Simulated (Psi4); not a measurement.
**Energy and gradient calculation of KI**

KI (Potassium Iodide), computed with SVWN5/def2-TZVPPD, RKS, core potentials def2 (Psi4 1.11).

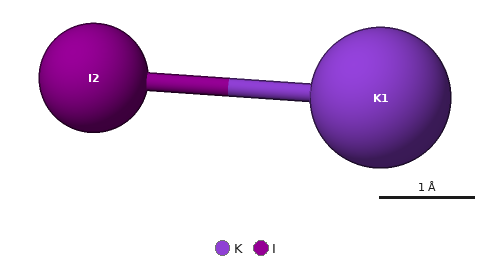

*The structure as given in the input (ball-and-stick view, seen at a tilt; atoms are numbered from 1 in the order of the input). Sticks mark near contacts.*

### Input file (job.in)
```
memory 1600 mb

molecule molecule1 {
  0 1
  K      0.000000     0.000000     0.000000
  I      0.000000     0.000000     3.047844
  units angstrom
  symmetry c1
  no_reorient
  no_com
}

set basis def2-TZVPPD
set reference rks
set puream true
set e_convergence 1e-09
set d_convergence 1e-08
set scf_type pk
set dft_radial_points 99
set dft_spherical_points 590

gradient('scf', dft_functional={"name": "SVWN5", "x_functionals": {"LDA_X": {}}, "c_functionals": {"LDA_C_VWN": {}}})
print_variables()
```

Command:
```bash
psi4 -i job.in -o job.out -n 1
```

### Output
```
Psi4 1.11 release

gradient() will perform analytic gradient computation.

   => Loading Basis Set <=

    Name: DEF2-TZVPPD
    Role: ORBITAL
    Keyword: BASIS

    !!!  WARNING: ECP capability is in beta. Please check occupations closely.  !!!

         ---------------------------------------------------------
                                   SCF
                              RKS Reference
                        1 Threads,   1525 MiB Core
         ---------------------------------------------------------

  ==> Geometry <==

    Molecular point group: c1
    Full point group: C_inf_v

    Geometry (in Angstrom), charge = 0, multiplicity = 1:

       Center              X                  Y                   Z               Mass
    ------------   -----------------  -----------------  -----------------  -----------------
         K            0.000000000000     0.000000000000     0.000000000000    38.963706486400
         I            0.000000000000     0.000000000000     3.047844000000   126.904471900000

  Running in c1 symmetry.

  Rotational constants: A = ************  B =      0.01430  C =      0.01430 [cm^-1]
  Rotational constants: A = ************  B =    428.70130  C =    428.70130 [MHz]
  Nuclear repulsion =   82.471141918106710

  Charge       = 0
  Multiplicity = 1
  Electrons    = 44
  Nalpha       = 22
  Nbeta        = 22

  ==> Algorithm <==

  SCF Algorithm Type is PK.
  DIIS enabled.
  MOM disabled.
  Fractional occupation disabled.
  Guess Type is SAD.
  Energy threshold   = 1.00e-09
  Density threshold  = 1.00e-08
  Integral threshold = 1.00e-12

  ==> Primary Basis <==

  Basis Set: DEF2-TZVPPD
    Blend: DEF2-TZVPPD
    Number of shells: 33
    Number of basis functions: 95
    Number of Cartesian functions: 108
    Spherical Harmonics?: true
    Max angular momentum: 3

  Core potential: DEF2-TZVPPD
    Number of shells: 4
    Number of ECP primitives: 29
    Number of ECP core electrons: 28
    Max angular momentum: 3

  ==> DFT Potential <==

   => LibXC <=

    Version 7.1.2

   => Composite Functional: SVWN5 <=

    Slater exchange
    Vosko, Wilk & Nusair (VWN5)

    Deriv               =              1
    GGA                 =          FALSE
    Meta                =          FALSE

    Exchange Hybrid     =          FALSE
    MP2 Hybrid          =          FALSE

   => Exchange Functionals <=

    1.0000         XC_LDA_X

   => Correlation Functionals <=

    1.0000     XC_LDA_C_VWN

   => LibXC Density Thresholds  <==

    XC_LDA_C_VWN:  1.00E-15
    XC_LDA_X:  1.00E-15

   => Molecular Quadrature <=

    Radial Scheme          =       TREUTLER
    Pruning Scheme         =           NONE
    Nuclear Scheme         =       TREUTLER

    Blocking Scheme        =         OCTREE
    BS radius alpha        =              1
    Pruning alpha          =              1
    Radial Points          =             99
    Spherical Points       =            590
    Total Points           =         111477
    Total Blocks           =           1052
    Max Points             =            254
    Max Functions          =             90
    Weights Tolerance      =       1.00E-15

  ==> Integral Setup <==

  Using in-core PK algorithm.
   Calculation information:
      Number of atoms:                   2
      Number of AO shells:              33
      Number of primitives:             66
      Number of atomic orbitals:       108
      Number of basis functions:        95

      Integral cutoff                 1.00e-12
      Number of threads:                 1

  Performing in-core PK
  Using 20798160 doubles for integral storage.
  We computed 143628 shell quartets total.
  Whereas there are 157641 unique shell quartets.

  ==> DiskJK: Disk-Based J/K Matrices <==

    J tasked:                  Yes
    K tasked:                   No
    wK tasked:                  No
    Memory [MiB]:             1087
    Schwarz Cutoff:          1E-12

  Cached 100.0% of DFT collocation blocks in 0.055 [GiB].

  Minimum eigenvalue in the overlap matrix is 1.6382853824E-03.
  Reciprocal condition number of the overlap matrix is 3.6566279265E-04.
    Using symmetric orthogonalization.

  ==> Pre-Iterations <==

  SCF Guess: Superposition of Atomic Densities via on-the-fly atomic UHF (no occupation information).

   -------------------------
    Irrep   Nso     Nmo
   -------------------------
     A         95      95
   -------------------------
    Total      95      95
   -------------------------

  ==> Iterations <==

                        Total Energy        Delta E     RMS |[F,P]|

   @RKS iter SAD:  -893.34639742274817   -8.93346e+02   0.00000e+00
   @RKS iter   1:  -894.87814507322275   -1.53175e+00   1.22700e-02 ADIIS/DIIS
   @RKS iter   2:  -889.84255390799842    5.03559e+00   2.02118e-02 ADIIS/DIIS
   @RKS iter   3:  -895.48610560414568   -5.64355e+00   3.38913e-03 ADIIS/DIIS
   @RKS iter   4:  -895.55205769458576   -6.59521e-02   2.41170e-03 ADIIS/DIIS
   @RKS iter   5:  -895.57126350179431   -1.92058e-02   1.01500e-03 ADIIS/DIIS
   @RKS iter   6:  -895.57508314948814   -3.81965e-03   1.73747e-04 ADIIS/DIIS
   @RKS iter   7:  -895.57524010753093   -1.56958e-04   5.59835e-05 DIIS
   @RKS iter   8:  -895.57526335365594   -2.32461e-05   1.38566e-05 DIIS
   @RKS iter   9:  -895.57526464409636   -1.29044e-06   3.14612e-06 DIIS
   @RKS iter  10:  -895.57526471466815   -7.05718e-08   4.42106e-07 DIIS
   @RKS iter  11:  -895.57526471599090   -1.32275e-09   7.42715e-08 DIIS
   @RKS iter  12:  -895.57526471602898   -3.80851e-11   7.56866e-09 DIIS
  Energy and wave function converged.

  ==> Post-Iterations <==

   Electrons on quadrature grid:
      Ntotal   =   43.9999989042 ; deviation = -1.096e-06

    Orbital Energies [Eh]
    ---------------------

    Doubly Occupied:

       1A   -128.428501     2A    -12.862235     3A    -10.308884
       4A    -10.308884     5A    -10.308458     6A     -6.496768
       7A     -4.561261     8A     -4.560042     9A     -4.560042
      10A     -1.709234    11A     -1.708674    12A     -1.708674
      13A     -1.707559    14A     -1.707556    15A     -1.303110
      16A     -0.715455    17A     -0.715455    18A     -0.713487
      19A     -0.543238    20A     -0.184171    21A     -0.171231
      22A     -0.171231

    Virtual:

      23A     -0.072358    24A     -0.014596    25A     -0.014596
      26A     -0.008312    27A      0.021502    28A      0.038507
      29A      0.041052    30A      0.041052    31A      0.045837
      32A      0.045837    33A      0.050170    34A      0.050170
      35A      0.061786    36A      0.061786    37A      0.063316
      38A      0.107651    39A      0.125752    40A      0.125752
      41A      0.145541    42A      0.166579    43A      0.183683
      44A      0.183683    45A      0.210729    46A      0.210729
      47A      0.218100    48A      0.218100    49A      0.235216
      50A      0.292433    51A      0.292433    52A      0.381864
      53A      0.390712    54A      0.390712    55A      0.412325
      56A      0.412325    57A      0.416734    58A      0.577778
      59A      0.577778    60A      0.606397    61A      0.708046
      62A      0.832356    63A      0.878679    64A      0.878679
      65A      0.883784    66A      0.883787    67A      0.887373
      68A      0.887373    69A      0.988159    70A      1.040113
      71A      1.040113    72A      1.078610    73A      1.078610
      74A      1.146284    75A      1.232179    76A      1.232179
      77A      1.415907    78A      1.497283    79A      1.497288
      80A      1.531372    81A      1.531372    82A      1.594603
      83A      3.029015    84A      3.029056    85A      3.029926
      86A      3.029926    87A      3.038740    88A      3.038740
      89A      3.073208    90A      4.225424    91A     34.279914
      92A     34.279914    93A     34.398666    94A     42.488377
      95A    118.081912

    Final Occupation by Irrep:
              A
    DOCC [    22 ]
    NA   [    22 ]
    NB   [    22 ]

  @RKS Final Energy:  -895.57526471602898

   => Energetics <=

    Nuclear Repulsion Energy =             82.4711419181067100
    One-Electron Energy =               -1508.7473015749324077
    Two-Electron Energy =                 584.2682928321522695
    DFT Exchange-Correlation Energy =     -53.5673978913555615
    Empirical Dispersion Energy =           0.0000000000000000
    VV10 Nonlocal Energy =                  0.0000000000000000
    Total Energy =                       -895.5752647160289825

Computation Completed

Properties will be evaluated at   0.000000,   0.000000,   0.000000 [a0]

Properties computed using the SCF density matrix

 Multipole Moments:

 ------------------------------------------------------------------------------------
     Multipole            Electronic (a.u.)      Nuclear  (a.u.)        Total (a.u.)
 ------------------------------------------------------------------------------------

 L = 1.  Multiply by 2.5417464519 to convert [e a0] to [Debye]
 Dipole X            :          0.0000010            0.0000000            0.0000010
 Dipole Y            :         -0.0000012            0.0000000           -0.0000012
 Dipole Z            :       -148.1470493          143.9897608           -4.1572885
 Magnitude           :                                                    4.1572885

 ------------------------------------------------------------------------------------

	total time  =          5 seconds =       0.08 minutes

         ------------------------------------------------------------
                                   SCF GRAD
         ------------------------------------------------------------

  ==> Geometry <==

    Molecular point group: c1
    Full point group: C_inf_v

    Geometry (in Angstrom), charge = 0, multiplicity = 1:

       Center              X                  Y                   Z               Mass
    ------------   -----------------  -----------------  -----------------  -----------------
         K            0.000000000000     0.000000000000     0.000000000000    38.963706486400
         I            0.000000000000     0.000000000000     3.047844000000   126.904471900000

  Nuclear repulsion =   82.471141918106710

  ==> Basis Set <==

  Basis Set: DEF2-TZVPPD
    Blend: DEF2-TZVPPD
    Number of shells: 33
    Number of basis functions: 95
    Number of Cartesian functions: 108
    Spherical Harmonics?: true
    Max angular momentum: 3

  Core potential: DEF2-TZVPPD
    Number of shells: 4
    Number of ECP primitives: 29
    Number of ECP core electrons: 28
    Max angular momentum: 3

  ==> DirectJKGrad: Integral-Direct SCF Gradients <==

    Gradient:                    1
    J tasked:                  Yes
    K tasked:                   No
    wK tasked:                  No
    Integrals threads:           1
    Schwarz Cutoff:          1E-12

  ==> DFT Potential <==

   => LibXC <=

    Version 7.1.2

   => Composite Functional: SVWN5 <=

    Slater exchange
    Vosko, Wilk & Nusair (VWN5)

    Deriv               =              1
    GGA                 =          FALSE
    Meta                =          FALSE

    Exchange Hybrid     =          FALSE
    MP2 Hybrid          =          FALSE

   => Exchange Functionals <=

    1.0000         XC_LDA_X

   => Correlation Functionals <=

    1.0000     XC_LDA_C_VWN

   => LibXC Density Thresholds  <==

    XC_LDA_C_VWN:  1.00E-15
    XC_LDA_X:  1.00E-15

   => Molecular Quadrature <=

    Radial Scheme          =       TREUTLER
    Pruning Scheme         =           NONE
    Nuclear Scheme         =       TREUTLER

    Blocking Scheme        =         OCTREE
    BS radius alpha        =              1
    Pruning alpha          =              1
    Radial Points          =             99
    Spherical Points       =            590
    Total Points           =         111477
    Total Blocks           =           1052
    Max Points             =            254
    Max Functions          =             90
    Weights Tolerance      =       1.00E-15

  -Total Gradient:
     Atom            X                  Y                   Z
    ------   -----------------  -----------------  -----------------
       1        0.000000003117    -0.000000003735    -0.002498611864
       2       -0.000000003118     0.000000003735     0.002475922455

	total time  =          7 seconds =       0.12 minutes

  Variable Map:
  ----------------------------------------------------------------------------
  "CURRENT ENERGY"              =>    -895.575264716029
  "CURRENT REFERENCE ENERGY"    =>    -895.575264716029
  "DD SOLVATION ENERGY"         =>       0.000000000000
  "DFT FUNCTIONAL TOTAL ENERGY" =>    -895.575264716029
  "DFT TOTAL ENERGY"            =>    -895.575264716029
  "DFT VV10 ENERGY"             =>       0.000000000000
  "DFT XC ENERGY"               =>     -53.567397891356
  "GRID ELECTRONS ALPHA"        =>      21.999999452089
  "GRID ELECTRONS BETA"         =>      21.999999452089
  "GRID ELECTRONS TOTAL"        =>      43.999998904178
  "NUCLEAR REPULSION ENERGY"    =>      82.471141918107
  "ONE-ELECTRON ENERGY"         =>   -1508.747301574932
  "PCM POLARIZATION ENERGY"     =>       0.000000000000
  "PE ENERGY"                   =>       0.000000000000
  "SCF ITERATION ENERGY"        =>    -895.575264716029
  "SCF ITERATIONS"              =>      12.000000000000
  "SCF TOTAL ENERGY"            =>    -895.575264716029
  "TWO-ELECTRON ENERGY"         =>     584.268292832152
  "XC GRID RADIAL POINTS"       =>      99.000000000000
  "XC GRID SPHERICAL POINTS"    =>     590.000000000000
  "XC GRID TOTAL POINTS"        =>  111477.000000000000

  Array Variable Map:
  ----------------------------------------------------------------------------
  "CURRENT DIPOLE"              =>       0.000001009056 ... -4.157288495602 1 by 3
  "CURRENT GRADIENT"            =>       0.000000003117 ... 0.002475922455 2 by 3
  "DFT TOTAL GRADIENT"          =>       0.000000003117 ... 0.002475922455 2 by 3
  "SCF DIPOLE"                  =>       0.000001009056 ... -4.157288495602 1 by 3
  "SCF TOTAL ENERGIES"          =>    -893.346397422748 ... -895.575264716029 1 by 13
  "SCF TOTAL GRADIENT"          =>       0.000000003117 ... 0.002475922455 2 by 3

    Psi4 run time: 0:00:11.44
```

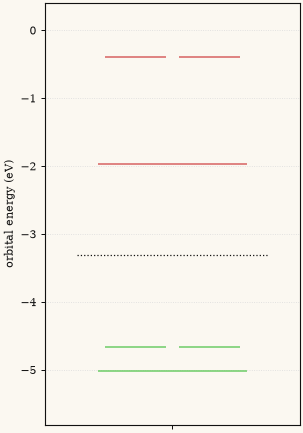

*Orbital energies near the frontier; the dotted line parts filled from empty levels, and levels within 0.02 eV of each other stand side by side.*

Highest filled −4.66 eV, lowest empty −1.97 eV, 2.69 eV apart.

### Results in brief

| quantity | value |
| --- | --- |
| outcome | converged |
| total energy | −895.575265 hartree |
| basis functions | 95 |
| largest force | 0.128 eV/Å |
| HOMO | −4.66 eV |
| LUMO | −1.97 eV |
| dipole moment | 10.57 D |
| hardware | 1 thread of AMD EPYC (Zen 3), 32 GiB of memory available, shared host |
| wall time | 13 s |
| peak memory | 0.44 GiB |
